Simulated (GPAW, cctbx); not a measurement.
# Convergence of structure factors with the cutoff: WB₂

WB₂ (space group P6/mmm, No. 191), a = 3.039 Å and c = 3.316 Å. Three structure factors of the conventional cell, by PBE in GPAW, with cutoffs from 250 eV to 750 eV on a 9 × 9 × 7 mesh. The geometry is the one relaxed with PBE.

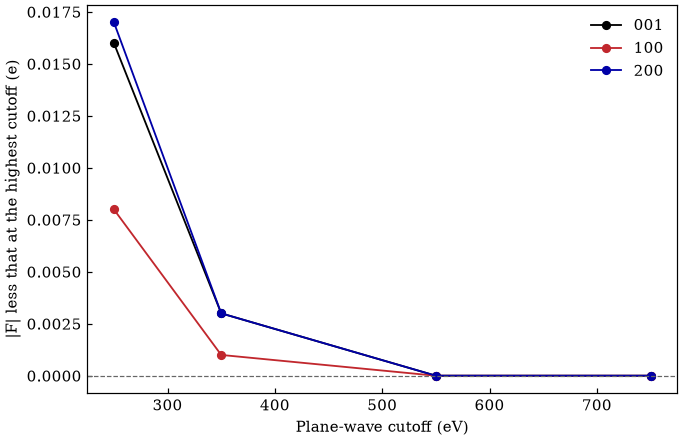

At 250 eV the worst of the three is off by 0.017 e from the last run. From 350 eV on, all three stay within 0.005 e of it. Bonding changes these structure factors by 0.40, 0.28 and 0.14 e.

Values given without a source come from calculations.

What the underlying runs cost (B2W), all on 1 thread of Intel Xeon at 2.80GHz (Skylake/Cascade Lake), shared host:

| program | run | level | atoms | k-mesh | cutoff | runs | wall time |
| --- | --- | --- | --- | --- | --- | --- | --- |
| GPAW | SCF and density | PBE | 3 | 9×9×7 | 550 eV | 1 | 27 s |
| cctbx | structure factors | – | – | – | – | 4 | 0.43 to 0.6 s each |
| GPAW | SCF and density | PBE | 3 | 9×9×7 | 250 eV | 1 | 17 s |
| GPAW | SCF and density | PBE | 3 | 9×9×7 | 350 eV | 1 | 17 s |
| GPAW | SCF and density | PBE | 3 | 9×9×7 | 750 eV | 1 | 41 s |

Each time is that of one step. Some steps read the files of earlier runs, which need not all be listed here.
